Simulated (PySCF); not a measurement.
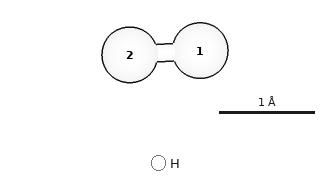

Fig. 1: The input geometry (ball-and-stick view, seen at an oblique angle; atoms are numbered from 1 in the order of the input). Bond lengths as drawn: H–H 0.75 Å.

## Run report: H₂, frequency calculation

H₂, computed with RKS-based PBE, H def2-TZVP; non-relativistic Hamiltonian; density fitting (PySCF 2.14.0).

Input
```python
from pyscf import gto, scf, dft
mol = gto.M(atom='''
H     -0.000000     0.000000    -0.375755
H      0.000000    -0.000000     0.375755''',
    basis={'H': 'def2-TZVP'},
    charge=0, spin=0)
mf = dft.RKS(mol, xc='PBE')
mf.grids.atom_grid = (75, 302)
aux = {'H': 'def2-universal-JKFIT'}
mf = mf.density_fit(auxbasis=aux)
mf.conv_tol = 1e-09
mf.diis_space = 10
mf.max_cycle = 60
mf.verbose = 4
mf.kernel()
```

The script is an equivalent of the set-up of the self-consistent field. The run itself was carried out by a driver, which started from the orbitals of the step before it where there was one and computed the further properties.

Command:
```bash
OMP_NUM_THREADS=2 python axn.py task.json out
```

Output
```
init E= -1.16593485088071
  HOMO = -0.37939708476671  LUMO = 0.040816869649582  gap/eV = 11.43460
cycle= 1 E= -1.16593485088098  delta_E= -2.7e-13  |g|= 2.82e-07  |ddm|= 9.97e-07
  HOMO = -0.379397401053468  LUMO = 0.040816738441614  gap/eV = 11.43461
Extra cycle  E= -1.16593485088101  delta_E= -3.15e-14  |g|= 9.7e-08  |ddm|= 3.44e-07
converged SCF energy = -1.16593485088101
```

Key numbers

| quantity | value |
| --- | --- |
| outcome | converged |
| total energy | −1.165935 hartree |
| HOMO | −10.32 eV |
| LUMO | 1.11 eV |
| zero-point energy | 0.009843 hartree |
| dipole moment | 0.00 D |
| wavenumbers, lowest and highest | 4321 cm⁻¹ |
| hardware | 2 threads of Arm Neoverse V2, 24 GiB of memory available, shared host |
| wall time | 0.6 s (CPU time 0.9 s) |
| peak memory | 0.27 GiB |
